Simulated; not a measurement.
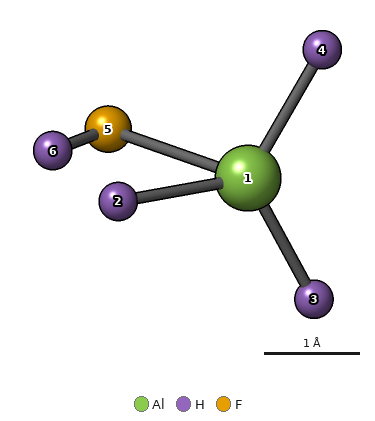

*The input geometry (ball-and-stick view, seen at a tilt; atoms are numbered from 1 in the order of the input). Sticks mark near contacts.*

Bond lengths as drawn: Al–F 2.08 Å, Al–H 1.58 to 1.63 Å and F–H 0.96 Å.

Nudged elastic band of AlH₄F

System: AlH₄F.
Method: RKS B3LYP-D4/def2-SVP.

It belongs to a series of runs on one base structure; here: band between the two ends. Figures and captions count atoms from 1; the log counts them from 0 in places.

### Input
```yaml
crystal:
  periodic: [false, false, false]
  atoms:
    - { symbol: Al, position_ang: [0.006513, -0.003554, 0.041536] }
    - { symbol: H, position_ang: [0.015015, 0.27583, 1.646838] }
    - { symbol: H, position_ang: [1.384953, 0.144005, -0.722155] }
    - { symbol: H, position_ang: [-1.389366, 0.079392, -0.700021] }
    - { symbol: F, position_ang: [0.057127, -1.930483, 0.820709] }
    - { symbol: H, position_ang: [0.05356, -1.463691, 1.655093] }
basis:
  gaussian: { orbitals: def2-SVP }
hamiltonian:
  xc: b3lyp
  dispersion: d4
neb:
  order_check: false
  images: 7
  f_tol: 0.03
  max_iterations: 60
  final_atoms:
    - { symbol: Al, position_ang: [0.01641302, -0.54394237, -0.29154797] }
    - { symbol: H, position_ang: [0.01923336, 0.15597462, 1.97670837] }
    - { symbol: H, position_ang: [1.39991902, 0.16581728, -0.54906523] }
    - { symbol: H, position_ang: [-1.40225391, 0.10171301, -0.52537843] }
    - { symbol: F, position_ang: [0.05702838, -2.1725904, 0.10241534] }
    - { symbol: H, position_ang: [0.03746214, -0.60547315, 2.02886793] }
  initial_path:
    images:
      - { positions_ang: [[0.006513, -0.003554, 0.041536], [0.015015, 0.27583, 1.646838], [1.384953, 0.144005, -0.722155], [-1.389366, 0.079392, -0.700021], [0.057127, -1.930483, 0.820709], [0.05356, -1.463691, 1.655093]] }
      - { positions_ang: [[0.00413002, -0.00025386, 0.03379503], [0.01257787, 0.19903734, 1.71515708], [1.37486018, 0.11535631, -0.7353757], [-1.38137116, 0.06538385, -0.71587676], [0.06458331, -1.92031066, 0.7647972], [0.05302178, -1.35771397, 1.67950315]] }
      - { positions_ang: [[0.00174705, 0.00304629, 0.02605406], [0.01014073, 0.12224467, 1.78347616], [1.36476736, 0.08670761, -0.7485964], [-1.37337632, 0.0513757, -0.73173252], [0.07203963, -1.91013832, 0.7088854], [0.05248355, -1.25173695, 1.7039133]] }
      - { positions_ang: [[-0.00063593, 0.00634643, 0.01831309], [0.0077036, 0.04545201, 1.85179524], [1.35467454, 0.05805892, -0.7618171], [-1.36538147, 0.03736754, -0.74758828], [0.07949594, -1.89996598, 0.65297359], [0.05194533, -1.14575992, 1.72832345]] }
      - { positions_ang: [[-0.0030189, 0.00964657, 0.01057212], [0.00526646, -0.03134065, 1.92011432], [1.34458172, 0.02941023, -0.7750378], [-1.35738663, 0.02335939, -0.76344403], [0.08695225, -1.88979364, 0.59706179], [0.0514071, -1.0397829, 1.7527336]] }
      - { positions_ang: [[0.00183908, -0.12875066, -0.0649579], [0.00875819, 0.01548816, 1.93426283], [1.35841604, 0.06351199, -0.71854466], [-1.36860345, 0.0429478, -0.70392763], [0.07947128, -1.96049283, 0.47340018], [0.04792086, -0.93120546, 1.82176718]] }
      - { positions_ang: [[0.00669706, -0.2671479, -0.14048792], [0.01224991, 0.06231698, 1.94841134], [1.37225037, 0.09761376, -0.66205152], [-1.37982027, 0.0625362, -0.64441123], [0.07199031, -2.03119202, 0.34973857], [0.04443462, -0.82262802, 1.89080076]] }
      - { positions_ang: [[0.01155504, -0.40554514, -0.21601794], [0.01574164, 0.1091458, 1.96255985], [1.38608469, 0.13171552, -0.60555837], [-1.39103709, 0.08212461, -0.58489483], [0.06450935, -2.10189121, 0.22607695], [0.04094838, -0.71405059, 1.95983434]] }
      - { positions_ang: [[0.01641302, -0.54394237, -0.29154797], [0.01923336, 0.15597462, 1.97670837], [1.39991902, 0.16581728, -0.54906523], [-1.40225391, 0.10171301, -0.52537843], [0.05702838, -2.1725904, 0.10241534], [0.03746214, -0.60547315, 2.02886793]] }
```

Command:
```bash
dft run input.yaml --threads 1 --pin off --max-ram 2048MiB --backend cpu --events-out ev --progress --plain --runs-dir out
```

### Log
```
Engine: dft, x86_64-unknown-linux-gnu
Functional definition: B3LYP
  parameter a0 = 0.2
  parameter ax = 0.72
  parameter ac = 0.81
  exchange = (1 - a0 - ax)*slater_x + ax*b88_x + a0*exact_x
  correlation = (1 - ac)*vwn_rpa_c + ac*lyp_c
534 factors; integrals over basis functions are off by at most 3.8e-4 eV
mean field evaluation 1: about -9373.7816 eV, gradient 2.4e1 eV
mean field evaluation 2: about -9373.6141 eV, gradient 3.0e1 eV
mean field evaluation 4: about -9374.9324 eV, gradient 1.9e-1 eV
mean field evaluation 8: about -9374.9283 eV, gradient 3.1e-3 eV
mean field -9374.92833610 eV, -344.5222617970 hartree, gradient 1.5e-5 eV, S^2 0.000000; 0 other end points of the search recorded, 0 dependent functions left out
the calculation of the forces begins
reference -9374.92855672 eV, -344.5222699046 hartree; 13, 13 occupied and 39, 39 virtual orbitals, 534 factors
535 factors; integrals over basis functions are off by at most 1.6e-3 eV
mean field evaluation 16: about -9376.1981 eV, gradient 2.8e0 eV
mean field -9376.22136529 eV, -344.5697797432 hartree, gradient 2.2e-5 eV, S^2 0.000000; 0 other end points of the search recorded, 0 dependent functions left out
[... from here on the field's lines of each further geometry are left out, up to the last ...]
NEB iter   1: max|band force component| = 3.693e0 eV/Å  barrier→ = 0.6463 eV  barrier← = 1.9417 eV  Δτ_max = 0.2000 Å  (179 SCF iters)
NEB iter   2: max|band force component| = 2.514e0 eV/Å  barrier→ = 0.0625 eV  barrier← = 1.3579 eV  Δτ_max = 0.1650 Å  (162 SCF iters)
NEB iter   3: max|band force component| = 1.018e0 eV/Å  barrier→ = 0.0366 eV  barrier← = 1.3320 eV  Δτ_max = 0.0936 Å  (155 SCF iters)
NEB iter   4: max|band force component| = 3.777e-1 eV/Å  barrier→ = 0.0157 eV  barrier← = 1.3111 eV  CI = image 2  Δτ_max = 0.0419 Å  (143 SCF iters)
NEB iter   5: max|band force component| = 1.592e-1 eV/Å  barrier→ = 0.0132 eV  barrier← = 1.3086 eV  CI = image 2  Δτ_max = 0.0099 Å  (142 SCF iters)
NEB iter   6: max|band force component| = 1.135e-1 eV/Å  barrier→ = 0.0137 eV  barrier← = 1.3091 eV  CI = image 2  Δτ_max = 0.0082 Å  (128 SCF iters)
the calculation of the forces begins
reference -9376.20286422 eV, -344.5690998414 hartree; 13, 13 occupied and 39, 39 virtual orbitals, 535 factors
534 factors; integrals over basis functions are off by at most 1.1e-3 eV
mean field -9374.91343095 eV, -344.5217140429 hartree, gradient 1.6e-5 eV, S^2 0.000000; 1 other end points of the search recorded, 0 dependent functions left out
the calculation of the forces begins
reference -9374.91365252 eV, -344.5217221855 hartree; 13, 13 occupied and 39, 39 virtual orbitals, 534 factors
NEB iter   7: max|band force component| = 2.560e-2 eV/Å  barrier→ = 0.0138 eV  barrier← = 1.3092 eV  CI = image 2  Δτ_max = 0.0000 Å  (271 SCF iters)
```

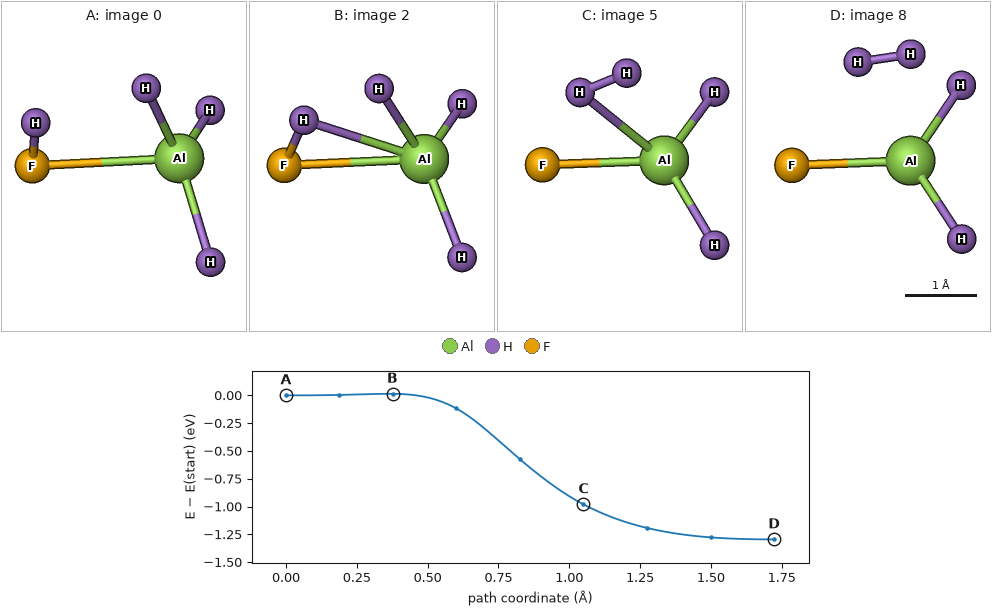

*Images of the last band (counted from 0; ball-and-stick, seen at a tilt) above the energy along the path; the line is a cubic interpolation that uses the forces.*

The highest image is number 2, 0.014 eV above the start and 1.309 eV above the end (the climbing image); the end lies 1.295 eV below the start. The path is 1.72 Å long. The band converged in 7 iterations.

```
Total energy: -9375.00550898 eV, -344.5250978480 hartree
Atom 0 at     0.008233    -0.115362     0.004483 Å, force     0.008576    -0.005409    -0.004305 eV/Å
Atom 1 at     0.017578     0.073391     1.686091 Å, force    -0.000936     0.001743    -0.001996 eV/Å
Atom 2 at     1.400551     0.154734    -0.685264 Å, force    -0.001490     0.005948     0.001139 eV/Å
Atom 3 at    -1.404266     0.096311    -0.664013 Å, force    -0.001630     0.000384     0.003132 eV/Å
Atom 4 at     0.058446    -1.914792     0.825929 Å, force    -0.004765    -0.023569    -0.018879 eV/Å
Atom 5 at     0.047260    -1.192783     1.574774 Å, force     0.000244     0.020903     0.020909 eV/Å
Dipole moment:     0.000567    -0.028229     0.143706 e Å
this run last wrote the band of iteration 7 to [file]
```

### The last band as extended XYZ (Å, eV, eV/Å)
```
6
Properties=species:S:1:pos:R:3:forces:R:3 image=0 energy=-9375.01913
Al    0.0065   -0.0036    0.0415    0.0028   0.0001  -0.0228
H     0.0150    0.2758    1.6468   -0.0032  -0.0037   0.0053
H     1.3850    0.1440   -0.7222    0.0022   0.0005   0.0056
H    -1.3894    0.0794   -0.7000   -0.0021   0.0012   0.0088
F     0.0571   -1.9305    0.8207   -0.0004  -0.0038  -0.0013
H     0.0536   -1.4637    1.6551    0.0007   0.0057   0.0045
6
Properties=species:S:1:pos:R:3:forces:R:3 image=1 energy=-9375.01545
Al    0.0065   -0.0504    0.0246    0.0082   0.0260   0.0117
H     0.0147    0.1706    1.6621   -0.0011   0.0268  -0.0114
H     1.3938    0.1485   -0.7048   -0.0027  -0.0004  -0.0062
H    -1.3980    0.0902   -0.6845   -0.0010  -0.0056  -0.0043
F     0.0591   -1.9297    0.8351   -0.0032  -0.0129  -0.0024
H     0.0518   -1.3278    1.6095   -0.0002  -0.0338   0.0126
6
Properties=species:S:1:pos:R:3:forces:R:3 image=2 energy=-9375.00529
Al    0.0082   -0.1154    0.0045    0.0086  -0.0054  -0.0043
H     0.0176    0.0734    1.6861   -0.0009   0.0017  -0.0020
H     1.4006    0.1547   -0.6853   -0.0015   0.0059   0.0011
H    -1.4043    0.0963   -0.6640   -0.0016   0.0004   0.0031
F     0.0584   -1.9148    0.8259   -0.0048  -0.0236  -0.0189
H     0.0473   -1.1928    1.5748    0.0002   0.0209   0.0209
6
Properties=species:S:1:pos:R:3:forces:R:3 image=3 energy=-9375.13587
Al    0.0106   -0.2113   -0.0263    0.0209  -0.6445  -0.2236
H     0.0204   -0.0082    1.7272    0.0130  -0.5127   0.2634
H     1.4002    0.1639   -0.6700   -0.0075   0.0644   0.1001
H    -1.4033    0.1068   -0.6475    0.0044   0.0586   0.1023
F     0.0569   -1.9169    0.7561   -0.0100   0.0097  -0.4265
H     0.0430   -1.0328    1.6026   -0.0208   1.0246   0.1843
6
Properties=species:S:1:pos:R:3:forces:R:3 image=4 energy=-9375.59324
Al    0.0125   -0.3106   -0.0722    0.0247  -1.0129  -0.4651
H     0.0224   -0.0447    1.7768    0.0094  -0.3300   0.4875
H     1.3980    0.1749   -0.6517   -0.0222   0.0921   0.1698
H    -1.4010    0.1179   -0.6286    0.0215   0.0866   0.1728
F     0.0559   -1.9401    0.6528   -0.0096  -0.2232  -0.9930
H     0.0401   -0.8960    1.6649   -0.0237   1.3874   0.6280
6
Properties=species:S:1:pos:R:3:forces:R:3 image=5 energy=-9375.99913
Al    0.0141   -0.3997   -0.1388    0.0163  -0.5593  -0.4084
H     0.0216   -0.0259    1.8417   -0.0016   0.1671   0.3773
H     1.3952    0.1884   -0.6254   -0.0166   0.0414   0.1288
H    -1.3981    0.1299   -0.6035    0.0164   0.0358   0.1315
F     0.0564   -1.9855    0.5260   -0.0056  -0.2706  -0.7088
H     0.0386   -0.8057    1.7419   -0.0090   0.5856   0.4796
6
Properties=species:S:1:pos:R:3:forces:R:3 image=6 energy=-9376.21146
Al    0.0153   -0.4623   -0.2070    0.0047  -0.1809  -0.1829
H     0.0204    0.0241    1.9069   -0.0020   0.1563   0.1705
H     1.3946    0.1934   -0.5999   -0.0018  -0.0016   0.0565
H    -1.3973    0.1324   -0.5785    0.0041  -0.0056   0.0584
F     0.0565   -2.0456    0.3902   -0.0019  -0.1638  -0.3451
H     0.0383   -0.7405    1.8303   -0.0031   0.1956   0.2426
6
Properties=species:S:1:pos:R:3:forces:R:3 image=7 energy=-9376.29619
Al    0.0161   -0.5058   -0.2597    0.0004  -0.0394  -0.0451
H     0.0204    0.0866    1.9590   -0.0010   0.0585   0.0447
H     1.3967    0.1847   -0.5791    0.0024  -0.0090   0.0169
H    -1.3993    0.1214   -0.5570   -0.0012  -0.0096   0.0172
F     0.0566   -2.1082    0.2483    0.0000  -0.0548  -0.1200
H     0.0373   -0.6771    1.9304   -0.0005   0.0542   0.0863
6
Properties=species:S:1:pos:R:3:forces:R:3 image=8 energy=-9376.31453
Al    0.0164   -0.5439   -0.2915    0.0000  -0.0010  -0.0008
H     0.0192    0.1560    1.9767    0.0000   0.0003  -0.0008
H     1.3999    0.1658   -0.5491    0.0003   0.0002   0.0002
H    -1.4023    0.1017   -0.5254   -0.0003   0.0001   0.0001
F     0.0570   -2.1726    0.1024    0.0000   0.0012   0.0003
H     0.0375   -0.6055    2.0289    0.0000  -0.0009   0.0010
```

### Key numbers

```json
{"quantity": "outcome", "value": "converged"}
{"quantity": "highest image above the start", "value": "0.014 eV"}
{"quantity": "highest image above the end", "value": "1.309 eV"}
{"quantity": "hardware", "value": "1 thread of Intel Xeon @ 2.50GHz (Skylake/Cascade Lake), 32 GiB of memory available, shared host"}
{"quantity": "wall time", "value": "72 s"}
{"quantity": "peak memory", "value": "0.11 GiB"}
```

Whether the highest image is a saddle point, and of what order, was not checked.
